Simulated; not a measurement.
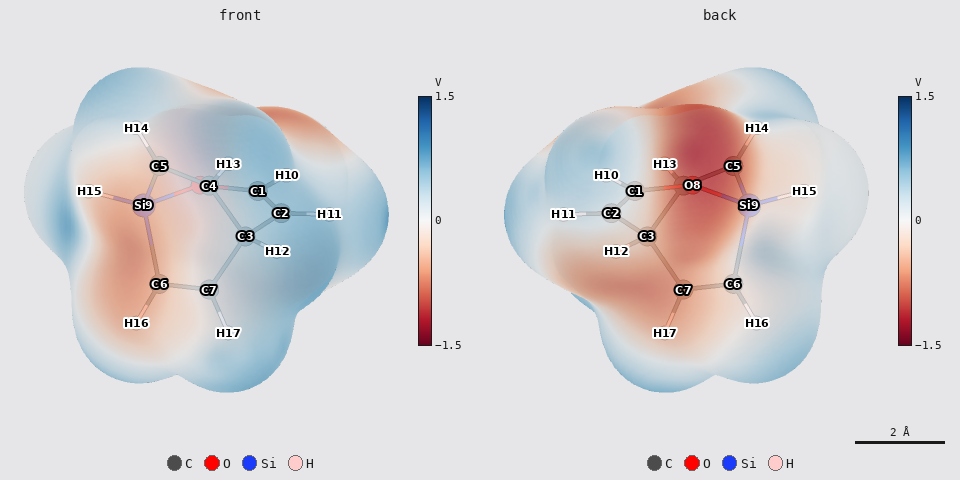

The picture shows: C7H8OSi. The electrostatic potential painted on the density surface at 0.001 e/bohr³, seen from the front and from behind; red is negative and blue positive.

Geometry: B3LYP-D3(BJ)/def2-SVP.

Level of theory: isolated molecule in a Gaussian basis; Kohn-Sham density functional theory, functional PBE0.

Input file:

```
basis:
  gaussian:
    orbitals: def2-SVPD
crystal:
  periodic: [false, false, false]
  atoms:
    - {symbol: C, position_ang: [-0.746321, -1.785782, 0.000000]}
    - {symbol: C, position_ang: [-1.507952, -0.673504, -0.000000]}
    - {symbol: C, position_ang: [-0.960756, 0.761795, 0.000000]}
    - {symbol: C, position_ang: [-0.168506, 0.981403, 1.288560]}
    - {symbol: C, position_ang: [1.077972, 0.505841, 1.463518]}
    - {symbol: C, position_ang: [1.077972, 0.505841, -1.463518]}
    - {symbol: C, position_ang: [-0.168506, 0.981403, -1.288560]}
    - {symbol: O, position_ang: [0.602858, -1.856690, 0.000000]}
    - {symbol: Si, position_ang: [1.639184, -0.493319, 0.000000]}
    - {symbol: H, position_ang: [-1.214383, -2.776195, -0.000000]}
    - {symbol: H, position_ang: [-2.590933, -0.812500, -0.000000]}
    - {symbol: H, position_ang: [-1.820132, 1.445315, 0.000000]}
    - {symbol: H, position_ang: [-0.706221, 1.491629, 2.097962]}
    - {symbol: H, position_ang: [1.588524, 0.635908, 2.422153]}
    - {symbol: H, position_ang: [3.014869, -1.038704, -0.000000]}
    - {symbol: H, position_ang: [1.588524, 0.635908, -2.422153]}
    - {symbol: H, position_ang: [-0.706221, 1.491629, -2.097962]}
hamiltonian:
  xc: {name: PBE0}
output: {forces: true, orbitals: {seedname: orbitals}}
```

Command:

```sh
dft run input.yaml --threads 2 --pin off --max-ram 5220MiB --events-out events.jsonl --progress --plain --runs-dir runs
```

> Describe the electrostatic potential map.

The most negative region (about −1.1 V) lies over O8, the most positive (about +0.7 V) over Si9, H11 and H12. O8 is a likely acceptor of a hydrogen bond.

The run behind this (17 atoms in its input) took 20 s of wall time on 2 threads of Intel Xeon Platinum 8259CL (Skylake/Cascade Lake). The host was shared, so the time is rough. The program was a development build.
